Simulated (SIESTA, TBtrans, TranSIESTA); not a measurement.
# Transport through Cu(111) with the stacking steps -, part 2 of 3

Which level of theory is enough for the transmission of Cu(111) with the stacking steps -? The current runs along the third cell vector; the first and last atoms are layers of the leads.

SIESTA 5.4.2, TranSIESTA 5.4.2 and TBtrans 5.4.2; PBE, numerical atomic orbitals (DZP), PseudoDojo norm-conserving files converted to PSML; other levels are named step by step (the session's first sound run).

So far. Step 2 (Bulk run of the lead): SIESTA lists orbital radii in bohr. The longest on the lead's atoms, 6.29 bohr, is 3.33 Å, so two such orbitals overlap up to 6.66 Å; the nearest atoms of layers two apart are 8.54 Å apart. The projectors of the pseudopotentials let the Hamiltonian reach a little farther than the overlap. Step 3 (The junction at zero bias, case PBE, DZP): The open region is not held to a fixed charge; it ends 4.0e-4 electron over neutrality, which is small.

In doubt: a PseudoDojo file used here is known to give poor structures and forces, which bears on pressures, cells, forces and phonons.

### 4. Transmission at zero bias, case PBE, DZP

This step: PBE, numerical atomic orbitals (DZP), PseudoDojo norm-conserving files converted to PSML; open system by non-equilibrium Green functions (TBtrans 5.4.2).

With the Hamiltonian fixed, the transmission follows on an energy grid along the real axis; no further self-consistency is needed.

Input file TBT.fdf:

```
TS.Voltage 0 eV
%block TBT.k
  20 0 0 0.0
  0 20 0 0.0
  0 0 1 0.0
%endblock TBT.k
%block TBT.Contour.line
  from -1.02 eV to 1.02 eV
  delta 0.04 eV
  method mid-rule
%endblock TBT.Contour.line
TBT.T.Bulk true
TBT.DOS.Gf true
TBT.T.Eig 0
TBT.Elecs.Eta 0.0001 eV
%include DEV.fdf
```

Launch:

```console
OMP_NUM_THREADS=1 mpirun -n 4 tbtrans TBT.fdf > dzp.tbt0.out
```

What it wrote:

```text
[set-up: chosen lines alone; mixer, timer, moment and ruler lines and repeats of a warning are left out throughout]
                           *  WELCOME TO TBtrans  *
reinit: Reading from file TBT.fdf
reinit: System Label: DEV
tbt: Number of transport k-points = 202
tbt: Electronic temperature (reference)             =  300.0000 K
tbt: No applied bias
tbt:           >> Electrodes <<
tbt: >> Left
tbt:   Chemical shift                               =    0.000000 eV
tbt:   Electronic temperature                       =  300.000000 K
tbt:   Electrode self-energy imaginary Eta          =  0.1000E-03 eV
tbt: >> Right
tbt:   Chemical shift                               =    0.000000 eV
tbt:   Electronic temperature                       =  300.000000 K
tbt:   Electrode self-energy imaginary Eta          =  0.1000E-03 eV
ts:              >> TBtrans contour <<
 Left principal cell is perfect!
 Right principal cell is perfect!
Region (8): [A]-device
  [ 4 -- 11 ]
  [ 1 -- 3 ]
  [ 4 -- 6 ]
  [ 12 -- 14 ]
  [ 9 -- 11 ]
Region (4): [TRI] device region
tbt: [memory] sum of electrode and sparse: 4.594 MB
tbt: Estimated file size of DEV.TBT.nc: 10.582 MB
[...]
Currents (ensure entire Fermi function window):
Left -> Right, V [V] / I [A]:  0.00000     V /  0.00000     A
Left -> Right, V [V] / P [W]:  0.00000     V /  0.00000     W
```

Wall time 59 s (4 MPI ranks of Intel Xeon Platinum 8559C (Emerald Rapids), shared host); peak memory 0.2 GiB.

This step gave:

```yaml
transmission_at_the_fermi_level: 0.7602
open_channels_of_the_lead: 0.8022
conductance: 0.7612 G₀
conductance_per_area: 1.03e15 S/m²
```

One spin. Transmission against energy, zero at the Fermi level:

| energy (eV) | transmission |
| --- | --- |
| -1.000 | 0.556 |
| -0.800 | 0.639 |
| -0.600 | 0.661 |
| -0.400 | 0.658 |
| -0.200 | 0.747 |
| 0.000 | 0.760 |
| 0.200 | 0.762 |
| 0.400 | 0.774 |
| 0.600 | 0.857 |
| 0.800 | 0.844 |
| 1.000 | 0.831 |

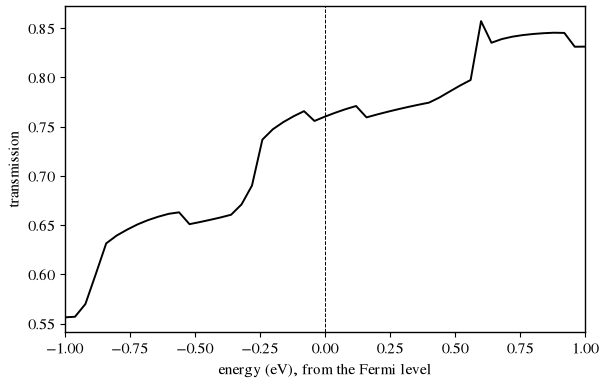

Transmission, plotted against energy.

At the mean Fermi level; k in fractions of b1, b2. Transmission by k, the first 40 of 202 rows:

| k1 | k2 | weight | t |
| --- | --- | --- | --- |
| -0.45 | 1.93e-17 | 0.005 | 0.9992 |
| -0.4 | 5.56e-18 | 0.005 | 0.9998 |
| -0.35 | -8.15e-18 | 0.005 | 0.9999 |
| -0.3 | 1.35e-17 | 0.005 | 0.9998 |
| -0.25 | 1.65e-17 | 0.005 | 0.9998 |
| -0.2 | 2.78e-18 | 0.005 | 0.9997 |
| -0.15 | 6.74e-18 | 0.005 | 0.9997 |
| -0.1 | 1.39e-18 | 0.005 | 0.9979 |
| -0.05 | 6.95e-19 | 0.005 | 1.07e-10 |
| 0 | 0 | 0.0025 | 2.22e-11 |
| 0.5 | -3.30e-17 | 0.0025 | 0.2018 |
| -0.45 | 0.05 | 0.005 | 0.4293 |
| -0.4 | 0.05 | 0.005 | 0.9996 |
| -0.35 | 0.05 | 0.005 | 0.9999 |
| -0.3 | 0.05 | 0.005 | 0.9999 |
| -0.25 | 0.05 | 0.005 | 0.9997 |
| -0.2 | 0.05 | 0.005 | 0.9997 |
| -0.15 | 0.05 | 0.005 | 0.9997 |
| -0.1 | 0.05 | 0.005 | 0.9995 |
| -0.05 | 0.05 | 0.005 | 1.24e-7 |
| 0 | 0.05 | 0.005 | 1.07e-10 |
| 0.05 | 0.05 | 0.005 | 1.07e-10 |
| 0.1 | 0.05 | 0.005 | 1.24e-7 |
| 0.15 | 0.05 | 0.005 | 0.9995 |
| 0.2 | 0.05 | 0.005 | 0.9997 |
| 0.25 | 0.05 | 0.005 | 0.9997 |
| 0.3 | 0.05 | 0.005 | 0.9998 |
| 0.35 | 0.05 | 0.005 | 0.9999 |
| 0.4 | 0.05 | 0.005 | 0.9999 |
| 0.45 | 0.05 | 0.005 | 0.9996 |
| 0.5 | 0.05 | 0.005 | 0.428 |
| -0.45 | 0.1 | 0.005 | 0.002092 |
| -0.4 | 0.1 | 0.005 | 0.874 |
| -0.35 | 0.1 | 0.005 | 0.9999 |
| -0.3 | 0.1 | 0.005 | 0.9999 |
| -0.25 | 0.1 | 0.005 | 0.9997 |
| -0.2 | 0.1 | 0.005 | 0.9996 |
| -0.15 | 0.1 | 0.005 | 0.9995 |
| -0.1 | 0.1 | 0.005 | 0.9996 |
| -0.05 | 0.1 | 0.005 | 0.9995 |

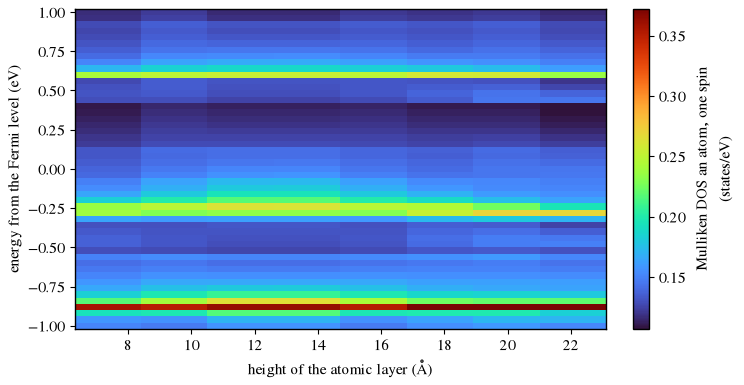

Mulliken DOS an atom, one spin over height of the atomic layer and energy from the Fermi level.

One spin. Open channels of the lead against energy, zero at the Fermi level:

| energy (eV) | open channels of the lead |
| --- | --- |
| -1.000 | 0.617 |
| -0.920 | 0.652 |
| -0.800 | 0.682 |
| -0.720 | 0.712 |
| -0.600 | 0.712 |
| -0.520 | 0.697 |
| -0.400 | 0.727 |
| -0.320 | 0.757 |
| -0.200 | 0.802 |
| -0.120 | 0.802 |
| 0.000 | 0.802 |
| 0.120 | 0.802 |
| 0.200 | 0.787 |
| 0.320 | 0.787 |
| 0.400 | 0.787 |
| 0.480 | 0.817 |
| 0.600 | 0.877 |
| 0.720 | 0.847 |
| 0.800 | 0.847 |
| 0.880 | 0.847 |
| 1.000 | 0.832 |

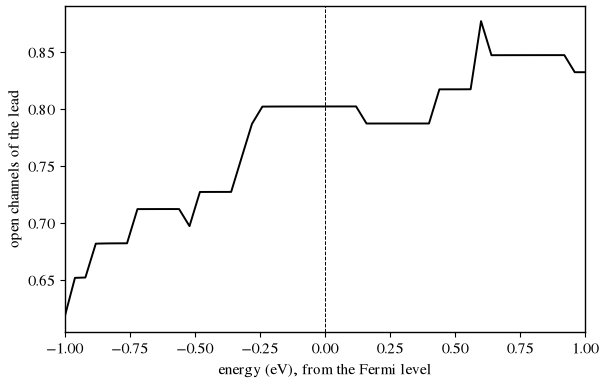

Open channels of the lead, plotted against energy.

One spin; device region. Density of states, device against energy, zero at the Fermi level; read off at these points:

| energy (eV) | density of states, device (states/eV) |
| --- | --- |
| -1.000 | 1.23 |
| -0.880 | 2.94 |
| -0.840 | 1.89 |
| -0.680 | 1.24 |
| -0.520 | 1.03 |
| -0.400 | 1.08 |
| -0.280 | 1.95 |
| -0.240 | 1.92 |
| -0.080 | 1.28 |
| 0.000 | 1.16 |
| 0.080 | 1.11 |
| 0.240 | 0.962 |
| 0.400 | 0.892 |
| 0.520 | 1.06 |
| 0.600 | 2.00 |
| 0.680 | 1.27 |
| 0.840 | 1.06 |
| 1.000 | 0.948 |

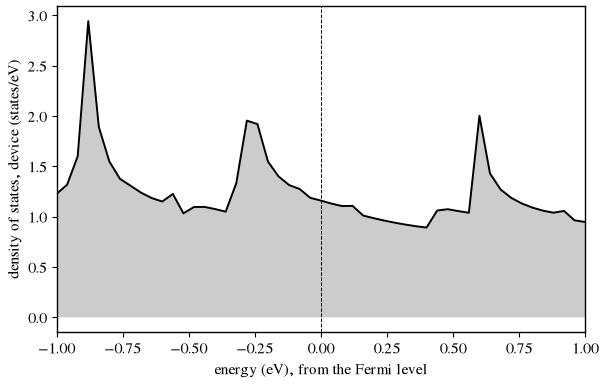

Density of states, device against energy.

The conductance is 0.761 G0. By hand: With G0 = 2e²/h = 77.48 µS, G = 0.761 × 77.48 µS = 59.0 µS, a resistance of 17.0 kΩ a cell. Per area that is a resistance of 9.7e-4 Ω µm², or 0.0497 fΩ m² once the contact resistance of the lead's 0.8022 channels (thermal mean) is taken off.

### 5. The junction at zero bias, case basis SZ

This step: PBE, numerical atomic orbitals (SZ), PseudoDojo norm-conserving files converted to PSML; open system by non-equilibrium Green functions (TranSIESTA 5.4.2).

Changed here: basis SZ. A smaller basis is cheaper as a rule and a larger one more complete; the conductance shows what that is worth. The electrode was run again at this level first.

Input file DEV.fdf:

```
SystemLabel DEV
NumberOfAtoms 14
NumberOfSpecies 1
%block ChemicalSpeciesLabel
  1 29 Cu
%endblock ChemicalSpeciesLabel
LatticeConstant 1.0 Ang
%block LatticeVectors
  2.573869 0.000000 0.000000
  1.286934 2.229036 0.000000
  0.000000 0.000000 29.421770
%endblock LatticeVectors
AtomicCoordinatesFormat Ang
%block AtomicCoordinatesAndAtomicSpecies
  0.000000 0.000000 1.050777 1
  1.286934 0.743012 3.152332 1
  2.573869 1.486024 5.253887 1
  0.000000 0.000000 7.355442 1
  1.286934 0.743012 9.456997 1
  2.573869 1.486024 11.558552 1
  1.286934 0.743012 13.660107 1
  2.573869 1.486024 15.761662 1
  0.000000 0.000000 17.863217 1
  1.286934 0.743012 19.964772 1
  2.573869 1.486024 22.066327 1
  0.000000 0.000000 24.167882 1
  1.286934 0.743012 26.269437 1
  2.573869 1.486024 28.370992 1
%endblock AtomicCoordinatesAndAtomicSpecies
XC.Functional GGA
XC.Authors PBE
PAO.BasisSize SZ
PAO.EnergyShift 0.01 Ry
PAO.SplitNorm 0.15
Mesh.Cutoff 300 Ry
ElectronicTemperature 300 K
Spin non-polarized
MaxSCFIterations 200
SCF.MustConverge true
SCF.DM.Tolerance 0.002
SCF.H.Tolerance 0.03 eV
TS.SCF.DM.Tolerance 0.0001
TS.SCF.H.Tolerance 2.205e-04 Ry
SCF.Mixer.Method Pulay
SCF.Mixer.Weight 0.05
SCF.Mixer.History 10
WriteMullikenPop 1
%block kgrid.MonkhorstPack
  10 0 0 0.0
  0 10 0 0.0
  0 0 2 0.0
%endblock kgrid.MonkhorstPack
%block TS.Elecs
  Left
  Right
%endblock TS.Elecs
%block TS.Elec.Left
  HS ELEC.TSHS
  chemical-potential Left
  semi-inf-direction -A3
  electrode-position 1
  bulk true
  Eta 0.0001 eV
  Out-of-core true
  tbt.Out-of-core false
%endblock TS.Elec.Left
%block TS.Elec.Right
  HS ELEC.TSHS
  chemical-potential Right
  semi-inf-direction +A3
  electrode-position end -1
  bulk true
  Eta 0.0001 eV
  Out-of-core true
  tbt.Out-of-core false
%endblock TS.Elec.Right
%block TS.ChemPots
  Left
  Right
%endblock TS.ChemPots
%block TS.ChemPot.Left
  mu V/2
  contour.eq
    begin
      C-Left
      T-Left
    end
%endblock TS.ChemPot.Left
%block TS.Contour.C-Left
  part circle
  from -130.0 eV + V/2 to -10 kT + V/2
  points 40
  method g-legendre
%endblock TS.Contour.C-Left
%block TS.Contour.T-Left
  part tail
  from prev to inf
  points 10
  method g-fermi
%endblock TS.Contour.T-Left
%block TS.ChemPot.Right
  mu -V/2
  contour.eq
    begin
      C-Right
      T-Right
    end
%endblock TS.ChemPot.Right
%block TS.Contour.C-Right
  part circle
  from -130.0 eV - V/2 to -10 kT - V/2
  points 40
  method g-legendre
%endblock TS.Contour.C-Right
%block TS.Contour.T-Right
  part tail
  from prev to inf
  points 10
  method g-fermi
%endblock TS.Contour.T-Right
TS.Elecs.Neglect.Principal true
TS.Contours.Eq.Pole 2.5 eV
%block TS.Contours.nEq
  neq
%endblock TS.Contours.nEq
%block TS.Contour.nEq.neq
  part line
  from -|V|/2 - 5 kT to |V|/2 + 5 kT
  delta 0.02 eV
  method mid-rule
%endblock TS.Contour.nEq.neq
Diag.ParallelOverK true
SaveElectrostaticPotential true
DM.UseSaveDM true
SolutionMethod transiesta
TS.Voltage 0 eV
TS.SCF.dQ.Converge false
TS.Contours.nEq.Eta 0.005 eV
```

Launch:

```console
OMP_NUM_THREADS=1 mpirun -n 4 siesta DEV.fdf > sz.scf0.out
```

What it wrote:

```text
[...]
initatomlists: Number of atoms, orbitals, and projectors:     14   140   252
siesta: k-grid: Number of k-points = 116
ts: Voltage                                         =    0.0000 Volts
Attempting to read DM, EDM from TSDE file... Failed...
Attempting to read DM from file... Failed...
InitMesh: MESH = 24 x 24 x 320 = 184320
[...]
iscf     Eharris(eV)        E_KS(eV)     FreeEng(eV)     dDmax    Ef(eV) dHmax(eV)
[...]
ts-scf:   10   -81171.353285   -81171.347745   -81171.347745  0.000267  4.487214  0.046384
[...]
ts-scf:   12   -81171.342617   -81171.343530   -81171.343530  0.000044  4.487214  0.013200
ts-q:   151.988    56.983     0.014    56.983     0.014 -0.113E-02
ts-scf:   13   -81171.345288   -81171.344444   -81171.344444  0.000042  4.487214  0.000169
[...]
SCF Convergence by DM+H criterion
max |DM_out - DM_in|         :     0.0000417242
max |H_out - H_in|      (eV) :     0.0001691238
     Q(TS) - Q(dev)          :    -0.0011325894
SCF cycle converged after 13 iterations
Total charge                  [Q]  :    265.99887
Excess charge                [dQ]  : -1.13259E-03
siesta:         Total =  -72141.459734
siesta:         Fermi =       4.487214
Job completed
```

Run time: 27 s. Hardware: 4 MPI ranks; peak memory 0.7 GiB.

The open region is not held to a fixed charge; it ends 0.0011 electron under neutrality, which is small.

### 6. T(E) at 0 V, case basis SZ

This step: PBE, numerical atomic orbitals (SZ), PseudoDojo norm-conserving files converted to PSML; open system by non-equilibrium Green functions (TBtrans 5.4.2).

TBT.fdf is that of step 4.

Launch:

```console
OMP_NUM_THREADS=1 mpirun -n 4 tbtrans TBT.fdf > sz.tbt0.out
```

What it wrote:

```text
[set-up: chosen lines alone; mixer, timer, moment and ruler lines and repeats of a warning are left out throughout]
                           *  WELCOME TO TBtrans  *
reinit: Reading from file TBT.fdf
reinit: System Label: DEV
tbt: Number of transport k-points = 202
tbt: Electronic temperature (reference)             =  300.0000 K
tbt: No applied bias
tbt:           >> Electrodes <<
tbt: >> Left
tbt:   Chemical shift                               =    0.000000 eV
tbt:   Electronic temperature                       =  300.000000 K
[...]
tbt:   Chemical shift                               =    0.000000 eV
tbt:   Electronic temperature                       =  300.000000 K
tbt:   Electrode self-energy imaginary Eta          =  0.1000E-03 eV
ts:              >> TBtrans contour <<
 Left principal cell is perfect!
 Right principal cell is perfect!
Region (8): [A]-device
  [ 4 -- 11 ]
  [ 1 -- 3 ]
  [ 4 -- 6 ]
  [ 12 -- 14 ]
  [ 9 -- 11 ]
Region (4): [TRI] device region
tbt: [memory] sum of electrode and sparse: 1.187 MB
tbt: Estimated file size of DEV.TBT.nc: 5.630 MB
[...]
Currents (ensure entire Fermi function window):
Left -> Right, V [V] / I [A]:  0.00000     V /  0.00000     A
Left -> Right, V [V] / P [W]:  0.00000     V /  0.00000     W
```

Elapsed: 15 s, on 4 MPI ranks; peak memory 0.18 GiB.

One spin. The transmission by energy, zero at the Fermi level:

| energy (eV) | transmission |
| --- | --- |
| -1.000 | 0.737 |
| -0.800 | 0.752 |
| -0.600 | 0.782 |
| -0.400 | 0.782 |
| -0.200 | 0.782 |
| 0.000 | 0.811 |
| 0.200 | 0.812 |
| 0.400 | 0.872 |
| 0.600 | 0.872 |
| 0.800 | 0.872 |
| 1.000 | 0.899 |

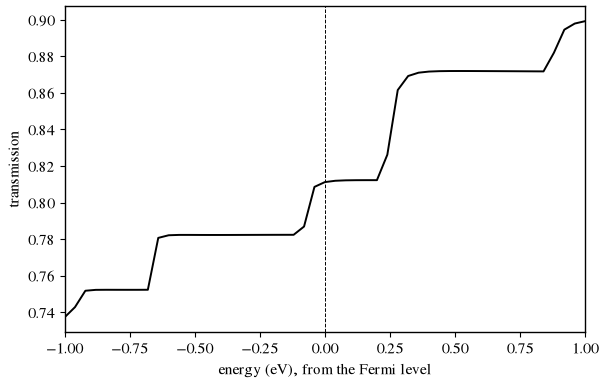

Transmission against energy.

The conductance is 0.808 G0, 6.2 % over that of the case PBE, DZP. Per area that is a resistance of 9.2e-4 Ω µm².

### 7. The junction at zero bias, case basis TZP, energy shift 0.002 Ry

This step: PBE, numerical atomic orbitals (TZP), PseudoDojo norm-conserving files converted to PSML; open system by non-equilibrium Green functions (TranSIESTA 5.4.2).

Changed here: basis TZP, energy shift 0.002 Ry. A smaller basis is cheaper as a rule and a larger one more complete; the conductance shows what that is worth. The electrode was run again at this level first.

Changes to DEV.fdf since step 5:

```diff
@@ -31,4 +31,4 @@
 XC.Authors PBE
-PAO.BasisSize SZ
-PAO.EnergyShift 0.01 Ry
+PAO.BasisSize TZP
+PAO.EnergyShift 0.002 Ry
 PAO.SplitNorm 0.15
@@ -63,3 +63,3 @@
   Eta 0.0001 eV
-  Out-of-core true
+  Out-of-core false
   tbt.Out-of-core false
@@ -73,3 +73,3 @@
   Eta 0.0001 eV
-  Out-of-core true
+  Out-of-core false
   tbt.Out-of-core false
```

Launch:

```console
OMP_NUM_THREADS=1 mpirun -n 4 siesta DEV.fdf > long.scf0.out
```

What it wrote:

```text
[...]
initatomlists: Number of atoms, orbitals, and projectors:     14   350   252
siesta: k-grid: Number of k-points = 116
ts: Voltage                                         =    0.0000 Volts
Attempting to read DM, EDM from TSDE file... Failed...
Attempting to read DM from file... Failed...
InitMesh: MESH = 24 x 24 x 320 = 184320
[...]
iscf     Eharris(eV)        E_KS(eV)     FreeEng(eV)     dDmax    Ef(eV) dHmax(eV)
[...]
ts-scf:  184   -80962.821507   -80962.821712   -80962.821712  0.000295 -3.850162  0.000437
[...]
ts-scf:  186   -80962.823608   -80962.822502   -80962.822502  0.000446 -3.850162  0.000725
ts-q:   151.574    56.572     0.428    56.576     0.424 -0.143E-02
ts-scf:  187   -80962.822697   -80962.822601   -80962.822601  0.000069 -3.850162  0.000210
[...]
SCF Convergence by DM+H criterion
max |DM_out - DM_in|         :     0.0000689551
max |H_out - H_in|      (eV) :     0.0002100992
     Q(TS) - Q(dev)          :    -0.0014277900
SCF cycle converged after 187 iterations
Total charge                  [Q]  :    265.99857
Excess charge                [dQ]  : -1.42779E-03
siesta:         Total =  -72228.792207
siesta:         Fermi =      -3.850162
Job completed
```

It took 83 min on 4 MPI ranks; peak memory 1.2 GiB.

The open region is not held to a fixed charge; it ends 0.0014 electron under neutrality, which is small.

### 8. Transmission at zero bias, case basis TZP, energy shift 0.002 Ry

This step: PBE, numerical atomic orbitals (TZP), PseudoDojo norm-conserving files converted to PSML; open system by non-equilibrium Green functions (TBtrans 5.4.2).

TBT.fdf is that of step 6.

Launch:

```console
OMP_NUM_THREADS=1 mpirun -n 4 tbtrans TBT.fdf > long.tbt0.out
```

What it wrote:

```text
[set-up: chosen lines alone; mixer, timer, moment and ruler lines and repeats of a warning are left out throughout]
                           *  WELCOME TO TBtrans  *
reinit: Reading from file TBT.fdf
reinit: System Label: DEV
tbt: Number of transport k-points = 202
tbt: Electronic temperature (reference)             =  300.0000 K
tbt: No applied bias
tbt:           >> Electrodes <<
tbt: >> Left
tbt:   Chemical shift                               =    0.000000 eV
tbt:   Electronic temperature                       =  300.000000 K
[...]
Overlap          :  S(59,12834)|@R=2 =   0.00
 Right principal cell is extending out with 96 elements:
    Atom 1 connects with atom 3
    Orbital 9 connects with orbital 59
    Hamiltonian value: |H(9,23684)|@R=-2 =  0.411E-05 eV
    Overlap          :  S(9,23684)|@R=-2 =   0.00
Region (8): [A]-device
  [ 4 -- 11 ]
  [ 1 -- 3 ]
  [ 4 -- 7 ]
  [ 12 -- 14 ]
  [ 8 -- 11 ]
Region (3): [TRI] device region
tbt: [memory] sum of electrode and sparse: 13.649 MB
tbt: Estimated file size of DEV.TBT.nc: 13.885 MB
[...]
Currents (ensure entire Fermi function window):
Left -> Right, V [V] / I [A]:  0.00000     V /  0.00000     A
Left -> Right, V [V] / P [W]:  0.00000     V /  0.00000     W
```

Elapsed: 2.3 min, on 4 MPI ranks; peak memory 0.31 GiB.

One spin. Table of transmission by energy, zero at the Fermi level:

| energy (eV) | transmission |
| --- | --- |
| -1.000 | 0.557 |
| -0.920 | 0.582 |
| -0.800 | 0.642 |
| -0.720 | 0.652 |
| -0.600 | 0.661 |
| -0.520 | 0.666 |
| -0.400 | 0.658 |
| -0.320 | 0.676 |
| -0.200 | 0.753 |
| -0.120 | 0.765 |
| 0.000 | 0.776 |
| 0.120 | 0.773 |
| 0.200 | 0.764 |
| 0.320 | 0.772 |
| 0.400 | 0.776 |
| 0.480 | 0.789 |
| 0.600 | 0.868 |
| 0.680 | 0.873 |
| 0.720 | 0.845 |
| 0.800 | 0.846 |
| 0.880 | 0.847 |
| 1.000 | 0.832 |

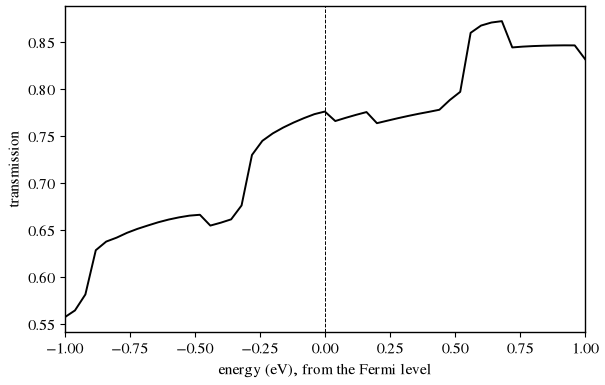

Transmission against energy.

The conductance is 0.772 G0, 1.4 % over that of the case PBE, DZP. Per area that is a resistance of 9.6e-4 Ω µm², or 0.0360 fΩ m² once the contact resistance of the lead's 0.8022 channels (thermal mean) is taken off.

### 9. Self-consistent junction, 0 V, case basis SZP

This step: PBE, numerical atomic orbitals (SZP), PseudoDojo norm-conserving files converted to PSML; open system by non-equilibrium Green functions (TranSIESTA 5.4.2).

Changed here: basis SZP. A smaller basis is cheaper as a rule and a larger one more complete; the conductance shows what that is worth. The electrode was run again at this level first.

Changes to DEV.fdf since step 7:

```diff
@@ -31,4 +31,4 @@
 XC.Authors PBE
-PAO.BasisSize TZP
-PAO.EnergyShift 0.002 Ry
+PAO.BasisSize SZP
+PAO.EnergyShift 0.01 Ry
 PAO.SplitNorm 0.15
@@ -63,3 +63,3 @@
   Eta 0.0001 eV
-  Out-of-core false
+  Out-of-core true
   tbt.Out-of-core false
@@ -73,3 +73,3 @@
   Eta 0.0001 eV
-  Out-of-core false
+  Out-of-core true
   tbt.Out-of-core false
```

Launch:

```console
OMP_NUM_THREADS=1 mpirun -n 4 siesta DEV.fdf > szp.scf0.out
```

What it wrote:

```text
[...]
initatomlists: Number of atoms, orbitals, and projectors:     14   182   252
siesta: k-grid: Number of k-points = 116
ts: Voltage                                         =    0.0000 Volts
Attempting to read DM, EDM from TSDE file... Failed...
Attempting to read DM from file... Failed...
InitMesh: MESH = 24 x 24 x 320 = 184320
[...]
iscf     Eharris(eV)        E_KS(eV)     FreeEng(eV)     dDmax    Ef(eV) dHmax(eV)
[...]
ts-scf:   10   -80927.249129   -80927.308849   -80927.308849  0.000453 -2.787920  0.189363
[...]
ts-scf:   12   -80927.366786   -80927.344994   -80927.344994  0.000197 -2.787920  0.037823
ts-q:   151.619    56.620     0.380    56.620     0.379 -0.123E-02
ts-scf:   13   -80927.334856   -80927.340461   -80927.340461  0.000053 -2.787920  0.000665
[...]
SCF Convergence by DM+H criterion
max |DM_out - DM_in|         :     0.0000528543
max |H_out - H_in|      (eV) :     0.0006647750
     Q(TS) - Q(dev)          :    -0.0012312283
SCF cycle converged after 13 iterations
Total charge                  [Q]  :    265.99877
Excess charge                [dQ]  : -1.23123E-03
siesta:         Total =  -72212.298721
siesta:         Fermi =      -2.787920
Job completed
```

Wall time 63 s (4 MPI ranks); peak memory 0.77 GiB.

The open region is not held to a fixed charge; it ends 0.0012 electron under neutrality, which is small.

[end of part 2 of 3]

[Logs are printed without paths, hosts, clocks, repeated set-up lines and the standing remarks that a program may print on its own settings, such as how far it seeks lower states.]

[Hosts, paths, dates, database ids (printed as entryN), source tags and the programs' standing remarks are cut or masked in the printed files.]

[The hand estimate by Mott's formula is printed only where it lies within 25 % of the full integral.]
